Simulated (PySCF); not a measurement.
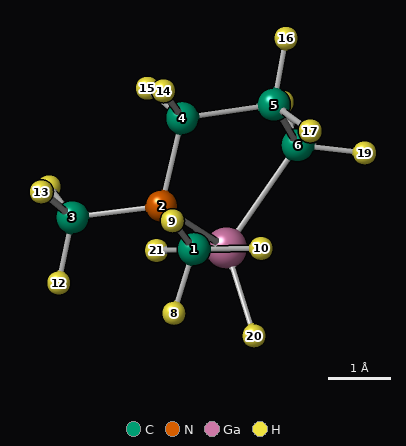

Fig. 1: The structure as given in the input (ball-and-stick view, seen at a tilt; atoms are numbered from 1 in the order of the input). Sticks mark near contacts. Bond lengths as drawn: C–C 1.53 to 1.54 Å, C–Ga 2.03 Å, C–H 1.09 to 1.10 Å, C–N 1.46 to 1.47 Å, Ga–H 1.56 Å and Ga–N 2.13 Å.

## Geometry relaxation of C$_{5}$H$_{14}$GaN

C$_{5}$H$_{14}$GaN, computed with PBE0-D3(BJ)/def2-SVP geometry optimisation, gas phase (PySCF 2.14.0).

## Output
```
step   0  E = -2177.58597243  max force = 0.013487
step   1  E = -2177.58857636  max force = 0.003959
step   2  E = -2177.58882376  max force = 0.001568
step   3  E = -2177.58885109  max force = 0.000756
step   4  E = -2177.58886586  max force = 0.000347
optimisation converged
```

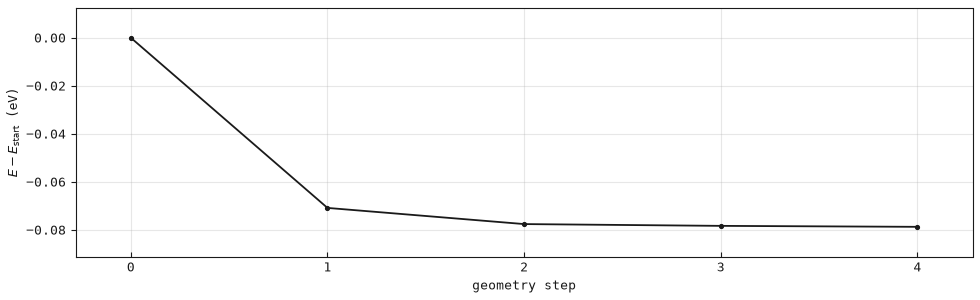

Fig. 2: Progress of the relaxation, step by step (steps are counted from 0).

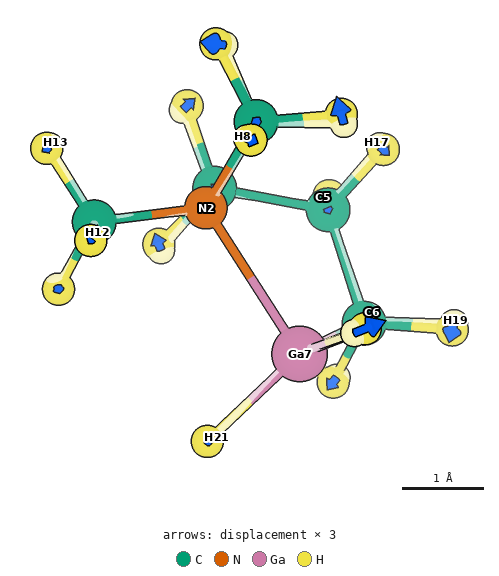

Fig. 3: Start (faint) and end (solid) with the displacements as blue arrows, magnified 3 times (ball-and-stick view, seen at a tilt). The two geometries are laid on each other by the best rigid fit. The energy falls by 0.079 eV in 4 geometry steps. Largest force component: 0.69 eV/Å at the start, 0.018 eV/Å at the end. The largest move after the best rigid fit is that of H20, 0.16 Å. By element the largest moves are H 0.16 Å, C 0.05 Å, N 0.03 Å, Ga 0.02 Å. Distances before and after: N2–Ga7 2.133 → 2.175 Å, Ga7–H20 1.557 → 1.584 Å, Ga7–H21 1.560 → 1.586 Å, C6–Ga7 2.033 → 2.009 Å. Among the angles that change: H20–Ga7–H21 112.1° → 117.8°, Ga7–C6–H19 117.8° → 113.3°, C6–Ga7–H20 124.5° → 120.2°. (Atoms are counted from 1 in the order of the input.)

The run was set up as follows.

## Input file
```
{"job": {"xc": "PBE0", "basis": "def2-SVP", "d3": "d3bj", "grid": 1, "kind": "geom"}, "charge": 0, "multiplicity": 1}
C      1.272883     0.637518    -1.044789
N      0.696933    -0.067831     0.092607
C      1.760823    -0.560130     0.957047
C     -0.216462     0.796804     0.847414
C     -1.508072     1.035238     0.068815
C     -2.150028    -0.314627    -0.297847
Ga    -0.604971    -1.591643    -0.636730
H      1.991317    -0.016495    -1.540731
H      1.775796     1.560683    -0.734862
H      0.486954     0.873552    -1.763332
H      1.321769    -1.117198     1.785852
H      2.396702    -1.240874     0.389144
H      2.370089     0.260375     1.353654
H      0.276651     1.744154     1.108417
H     -0.472853     0.265722     1.770408
H     -2.178303     1.641318     0.685992
H     -1.294029     1.612220    -0.833639
H     -2.736928    -0.666010     0.563660
H     -2.874285    -0.162701    -1.105387
H      0.001906    -1.888076    -2.039766
H     -0.342685    -2.751175     0.372671
```

The first line tells a small driver script what to run in PySCF; the rest is the geometry in Å.

## Results in brief

```csv
quantity,value
outcome,converged
total energy,−2177.588866 hartree
dipole moment,4.13 D
point group,C1
hardware,"1 CPU thread, shared host"
wall time,4.6 min
peak memory,0.79 GiB
```
